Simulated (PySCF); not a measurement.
**Run report: BHF2, single-point calculation**

BHF2, computed with CCSD(T)/STO-3G, RHF (PySCF 2.14.0).

A bond length was changed on purpose from its optimised value.

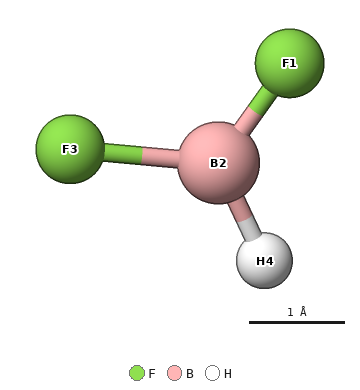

The input geometry (ball-and-stick view, seen at a tilt; atoms are numbered from 1 in the order of the input).

The input (calc.py)
```python
from pyscf import gto, scf, cc

mol = gto.Mole()
mol.atom = 'F 1.373004 0.344958 -0.269078; B 0.216804 -0.142942 0.118022; F -1.095400 0.528700 -0.438900; H 0.161704 -1.066542 0.868422'
mol.max_memory = 1860
mol.basis = 'sto-3g'
mol.spin = 0
mol.verbose = 3
mol.build()

myscf = scf.RHF(mol)
myscf.conv_tol = 1e-10
myscf.kernel()
if not myscf.converged:
    myscf = myscf.newton().run(myscf.mo_coeff, myscf.mo_occ)

mycc = cc.CCSD(myscf, frozen=3)
mycc.kernel()
e_t = mycc.ccsd_t()
e_final = mycc.e_tot + e_t
print('Final energy', e_final)
```

Launch command:
```bash
OMP_NUM_THREADS=1 python calc.py
```

The program's output
```
converged SCF energy = -221.082241923633
E(CCSD) = -221.1875914134052  E_corr = -0.1053494897717754
CCSD(T) correction = -0.00786885442289892
Final energy -221.19546026782805
```

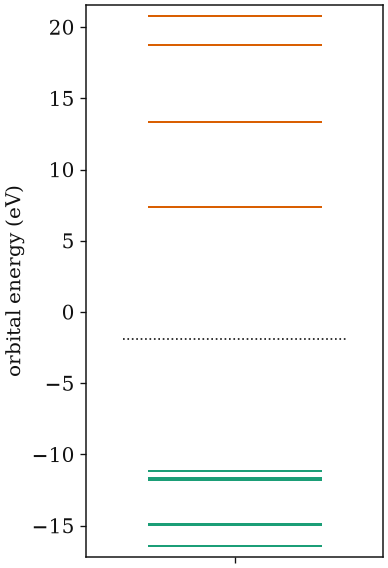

Orbital energies near the frontier (SCF reference); the dotted line parts filled from empty levels, and levels within 0.02 eV of each other stand side by side. Highest filled −11.16 eV, lowest empty 7.36 eV, 18.52 eV apart.

Key numbers

```csv
quantity,value
outcome,converged
total energy,−221.195460 hartree
SCF energy,−221.082242 hartree
correlation energy,−0.113218 hartree
(T) correction,−0.007869 hartree
basis functions,16
T1 diagnostic,0.021
HOMO of the SCF reference,−11.16 eV
LUMO of the SCF reference,7.36 eV
hardware,"1 thread of Arm Neoverse V1, 24 GiB of memory available, shared host"
wall time,0.72 s
peak memory,0.1 GiB
```

Remarks

The record of the run, not the program, notes: large T1 diagnostic.
